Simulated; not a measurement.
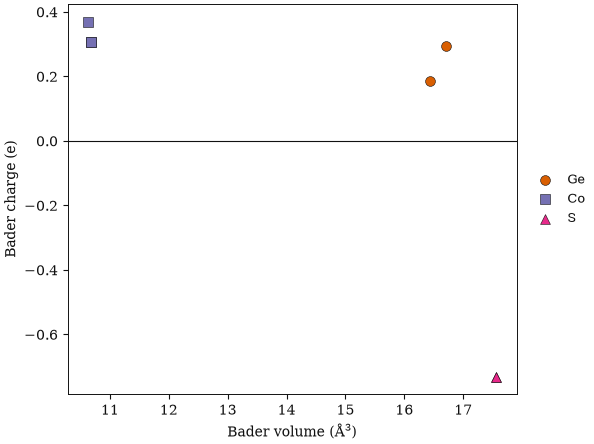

Bader charges of the atoms (positive: electrons lost), against the volumes of their basins.

This input was run:

```
crystal:
  lattice:
    - [0.0, -2.931885, 4.211196]
    - [2.483386, -1.55843, -4.211196]
    - [2.817861, 1.55843, 4.211196]
  atoms:
    - { symbol: Ge, position: [0.0, 0.0, 0.0] }
    - { symbol: Co, position: [0.0, 0.5, 0.5], spin: 3.0 }
    - { symbol: Co, position: [0.5, 0.0, 0.5], spin: -3.0 }
    - { symbol: Co, position: [0.0, 0.0, 0.5], spin: 3.0 }
    - { symbol: S, position: [0.721, 0.279, 0.837] }
    - { symbol: S, position: [0.279, 0.721, 0.163] }
    - { symbol: Ge, position: [0.5, 0.5, 0.5] }
  symmetry: { detect: false, time_reversal: true }
kpoints:
  mp_grid: { grid: [5, 5, 5], shift: [0, 0, 0] }
magnetization:
  spin_polarized: true
scf:
  occupations: { method: fermi_dirac }
  lower_state_search: "off"
  max_iter: 200
hamiltonian:
  pseudopotentials: { kind: paw }
  xc: pbesol
  hubbard:
    projectors: all-electron-ortho-atomic
    sites: [{ species: Co, l: d, u_eff: 6.33 }]
    double_counting: amf
basis:
  ecutwfc: 420
  fft_grid_basis: typed
output:
  forces: true
  stress: true
  eigenvalues: true
  bader: true
  populations: true
  elf: true
  write_potential: true
  volumetric_format: npy
  dos:
    e_range: [-12, 8]
    de: 0.05
    projected: { site_lists: { Co: [Co], Ge: [Ge], S: [S] } }
checkpoint:
  read: saved_state
```

Run as:
```bash
dft run input.yaml --threads 1 --pin off --max-ram 2560MiB --backend cpu --events-out ev --progress --plain --runs-dir out
```

What are the charges by element?

The Bader charges are Co from +0.31 to +0.37 e, Ge from +0.19 to +0.29 e and S −0.73 e. Summed over the cell, Co gives up most (1.0 e) and S takes most (1.5 e).

Which atoms take the most room?

S has the largest basins, 17.6 Å³ on average, and Co the smallest, 10.7 Å³.

This magnetic state lies 18 meV an atom above the lowest one found. The structure was built from a prototype or by substitution, so it need not be a known phase. The atoms aren't at rest in this cell (largest force 4.3 eV/Å), so the relaxed material can differ. The cell is at 16 GPa in this functional.

Cost: the run behind this (7 atoms in its input) took 14 min of wall time on one thread of Arm Neoverse V2, with a peak memory of 0.88 GiB. The host was shared with other jobs. The program was a development build.
